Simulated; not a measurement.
# WTeSe: electron bands

A single layer of WTeSe with a hexagonal cell, 3.5 Å from its lowest to its highest nuclei, with a = 3.381 Å in the plane. The plot shows bands computed with PBEsol and spin–orbit coupling (a plane-wave cutoff of 420 eV and 9 × 9 × 1 k-points). Dots are the computed points. Zero is the top of the valence band.

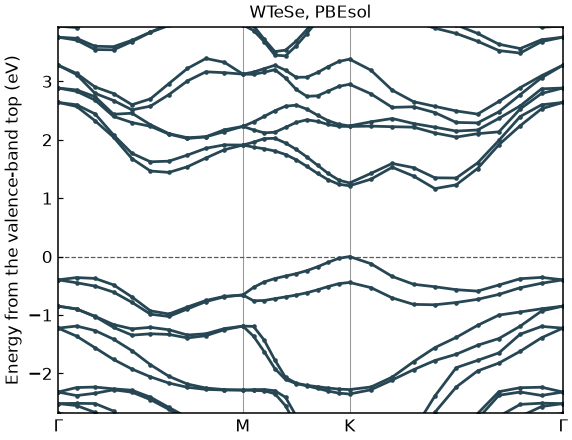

On the lines shown, the highest filled state is at K, the lowest empty one between K and Γ (about 40 % of the way from K). That makes an indirect gap of 1.16 eV. Vertical transitions start at 1.21 eV, at K. Gaps from PBEsol tend to fall short of measured ones, often by a third or more.

Measured cost: 43 s on 4 threads of Arm Neoverse V1, shared host (SCF and bands, PBEsol, spin-orbit, TeWSe, 3 atoms, k-mesh 9×9×1, cutoff 420 eV).
